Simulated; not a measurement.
## Single-point calculation, with input and output: C$_{2}$H$_{10}$OSi$_{2}$ (charge +1)

System: C$_{2}$H$_{10}$OSi$_{2}$, charge +1, multiplicity 2.
Method: B3LYP/6-31G*, UKS.

The geometry is that of the parent species in another charge or spin state. The geometry comes from this level: PBE0-D4/def2-TZVP.

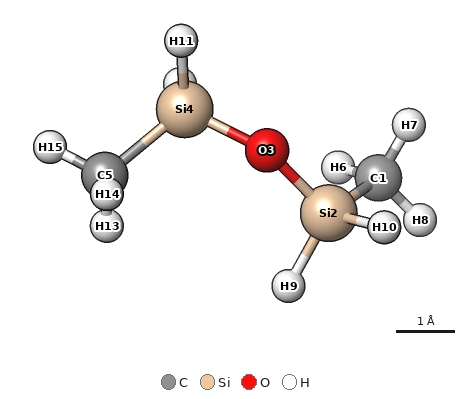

The structure (ball-and-stick view, seen at a tilt; atoms are numbered from 1 in the order of the input). Bond lengths as drawn: C–H 1.09 Å, C–Si 1.86 Å, H–Si 1.49 Å and O–Si 1.64 Å.

## Input file
```yaml
crystal:
  periodic: [false, false, false]
  atoms:
    - symbol: C
      position_ang: [-2.625720, 0.310300, -0.248710]
    - symbol: Si
      position_ang: [-1.173950, -0.669330, -0.875010]
    - symbol: O
      position_ang: [0.204290, 0.210220, -0.800740]
    - symbol: Si
      position_ang: [1.347440, 0.853310, 0.178220]
    - symbol: C
      position_ang: [2.479970, -0.466230, 0.838180]
    - symbol: H
      position_ang: [-2.484490, 0.598240, 0.795950]
    - symbol: H
      position_ang: [-2.766780, 1.219460, -0.837920]
    - symbol: H
      position_ang: [-3.541630, -0.283550, -0.315050]
    - symbol: H
      position_ang: [-1.013500, -1.909330, -0.062520]
    - symbol: H
      position_ang: [-1.378520, -1.057260, -2.294720]
    - symbol: H
      position_ang: [2.111540, 1.845700, -0.621250]
    - symbol: H
      position_ang: [0.686300, 1.563810, 1.310310]
    - symbol: H
      position_ang: [1.926560, -1.199290, 1.430200]
    - symbol: H
      position_ang: [2.981860, -0.993370, 0.023410]
    - symbol: H
      position_ang: [3.246620, -0.022690, 1.479650]
basis:
  gaussian:
    orbitals: "6-31G*"
total_charge: 1
magnetization:
  spin_polarized: true
  initial_magnetization: 1
hamiltonian:
  xc: {name: B3LYP}
accuracy: high
output: {orbitals: {seedname: orbitals}}
```

Machine: 1 thread of Arm Neoverse V1, 24 GiB of memory available, shared host.

Launched with:
```bash
dft run run.yaml --threads 1 --pin off --max-ram 3480MiB --events-out events.jsonl --progress --plain --runs-dir runs
```

## Log
```
Functional definition: B3LYP
  name "B3LYP"
  parameter a0 = 0.2
  parameter ax = 0.72
  parameter ac = 0.81
  exchange = (1 - a0 - ax)*slater_x + ax*b88_x + a0*exact_x
  correlation = (1 - ac)*vwn_rpa_c + ac*lyp_c
2461 factors; integrals over basis functions are off by at most 6.7e-9 eV
mean field evaluation 1: about -20012.0750 eV, gradient 6.9e1 eV
mean field evaluation 2: about -19974.1072 eV, gradient 1.1e2 eV
mean field evaluation 4: about -20031.7469 eV, gradient 1.1e1 eV
mean field evaluation 8: about -20032.4340 eV, gradient 9.2e-1 eV
mean field evaluation 16: about -20032.4403 eV, gradient 9.7e-3 eV
mean field evaluation 32: about -20032.4403 eV, gradient 6.4e-6 eV
mean field evaluation 64: about -20032.3173 eV, gradient 1.6e0 eV
mean field -20032.44027985 eV, -736.1786018088 hartree, gradient 9.9e-8 eV, S^2 0.755513; 5 other end points of the search recorded, 0 dependent functions left out
reference -20032.44032617 eV, -736.1786035112 hartree; 29, 28 occupied and 74, 75 virtual orbitals, 2461 factors
Total energy: -20032.44032617 eV, -736.1786035112 hartree
```

## Summary

- outcome: converged
- total energy: −736.178604 hartree
- basis functions: 103
- ⟨S²⟩: 0.756
- SCF solution under orbital rotations: stable
- HOMO (either spin): −13.28 eV
- LUMO (either spin): −11.92 eV
- wall time: 58 s
- peak memory: 0.62 GiB
